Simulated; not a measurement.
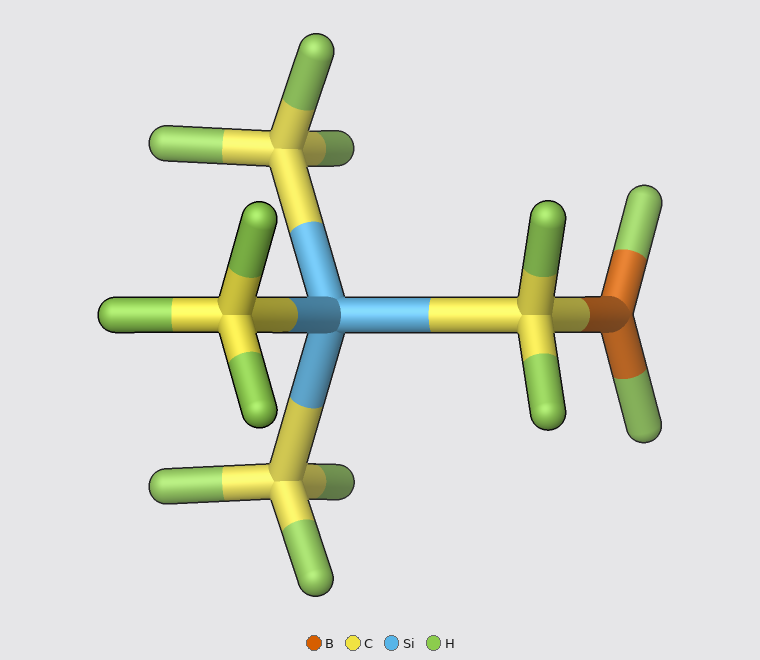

The picture shows the input geometry.

Input:

```yaml
crystal:
  periodic: [false, false, false]
  atoms:
    - {symbol: B, position_ang: [1.397487, 0.584731, -1.906513]}
    - {symbol: C, position_ang: [1.264414, 0.967733, -0.436372]}
    - {symbol: Si, position_ang: [-0.174562, -0.051149, 0.300158]}
    - {symbol: C, position_ang: [0.206011, -1.879659, 0.168523]}
    - {symbol: C, position_ang: [-1.765266, 0.343369, -0.605173]}
    - {symbol: C, position_ang: [-0.336180, 0.433008, 2.102541]}
    - {symbol: H, position_ang: [0.764532, 1.154022, -2.752090]}
    - {symbol: H, position_ang: [2.078485, -0.344012, -2.243404]}
    - {symbol: H, position_ang: [0.967976, 2.005589, -0.253218]}
    - {symbol: H, position_ang: [2.120034, 0.699307, 0.191688]}
    - {symbol: H, position_ang: [0.271661, -2.200494, -0.874151]}
    - {symbol: H, position_ang: [-0.573283, -2.473355, 0.654372]}
    - {symbol: H, position_ang: [1.157786, -2.120048, 0.649728]}
    - {symbol: H, position_ang: [-1.974610, 1.416223, -0.585921]}
    - {symbol: H, position_ang: [-1.716995, 0.034147, -1.652315]}
    - {symbol: H, position_ang: [-2.612001, -0.170596, -0.141799]}
    - {symbol: H, position_ang: [0.583683, 0.220354, 2.653264]}
    - {symbol: H, position_ang: [-1.148742, -0.122804, 2.579125]}
    - {symbol: H, position_ang: [-0.552328, 1.499235, 2.207956]}
basis:
  gaussian: {orbitals: def2-SVP}
hamiltonian: {xc: {name: revPBE}, dispersion: d3bj}
md: {timestep: 1 fs, n_steps: 20, ensemble: nvt_langevin, temperature: 1500, initial_velocities: maxwell_boltzmann, friction: 0.01, seed: 335}
```

It was started with:

```sh
dft run in.yaml --threads 4 --pin off --events-out ev --progress --plain --max-ram 11315MiB
```

Result (its end):

```
mean field -12903.48143656 eV, -474.1941964997 hartree, gradient 1.0e-5 eV, S^2 0.000000; 1 other end points of the search recorded, 0 dependent functions left out
the calculation of the forces begins
reference -12903.48149213 eV, -474.1941985418 hartree; 28, 28 occupied and 125, 125 virtual orbitals, 1736 factors
md step    20: t =    20.00 fs  T =   925.8 K  F+E_penalty+E_count = -12904.54743037 eV  E_kin = 2.273663 eV  (31 SCF iters, 5 dispersion substeps)
Total energy: -12904.54748593 eV, -474.2333730917 hartree
Atom 0 at     1.407701     0.643841    -1.997641 Å, force    -1.625025    -0.135469    -1.944820 eV/Å
Atom 1 at     1.375315     0.850739    -0.494922 Å, force     1.542370    -1.777312     0.925437 eV/Å
Atom 2 at    -0.118687    -0.060382     0.346202 Å, force    -1.672910     0.113068     0.829482 eV/Å
Atom 3 at    -0.112897    -1.963031     0.003615 Å, force     0.233039     0.509427     2.570139 eV/Å
Atom 4 at    -1.750588     0.167486    -0.793794 Å, force    -0.434956     2.024047     0.252554 eV/Å
Atom 5 at    -0.321592     0.560625     2.336020 Å, force    -1.455470     0.437338    -1.643241 eV/Å
Atom 6 at     0.245089     0.964934    -2.563845 Å, force     1.736802    -0.318535     0.378438 eV/Å
Atom 7 at     2.261605     0.156148    -2.767298 Å, force    -0.224115     0.278801     0.640337 eV/Å
Atom 8 at     1.007159     1.816115    -0.369614 Å, force    -1.238118     2.785545     0.279492 eV/Å
Atom 9 at     2.342052     0.878895     0.083349 Å, force    -0.416335    -0.635067    -0.181072 eV/Å
Atom 10 at    -0.352494    -2.102040    -1.058097 Å, force    -0.466054    -0.478114     0.009615 eV/Å
Atom 11 at    -0.724778    -2.454139     0.864746 Å, force     0.207217     0.406398    -1.740318 eV/Å
Atom 12 at     0.891808    -2.326556     0.212708 Å, force     0.777871    -0.399798    -0.151065 eV/Å
Atom 13 at    -2.320617     1.234021    -1.074784 Å, force     1.109186    -2.523189     1.238536 eV/Å
Atom 14 at    -1.182352     0.007360    -1.719805 Å, force    -0.254759    -0.478501    -0.569228 eV/Å
Atom 15 at    -2.420426    -0.737126    -0.569680 Å, force     0.386221     1.254619    -0.323339 eV/Å
Atom 16 at     0.127636    -0.012446     3.125365 Å, force     1.022811    -0.999910     0.501086 eV/Å
Atom 17 at    -1.425275     0.559426     2.682680 Å, force     1.023883     0.200290    -0.875833 eV/Å
Atom 18 at     0.082210     1.601004     2.444687 Å, force    -0.251658    -0.263638    -0.196199 eV/Å
Dipole moment:     0.076866     0.015627     0.275177 e Å
```

Self-consistency was reached.

Time and hardware: a run of the calculation behind this (19 atoms in its input) took 56 s (wall time) on 4 threads of Intel Xeon Platinum 8375C. The host was shared, so the time is rough. The program was a development build.
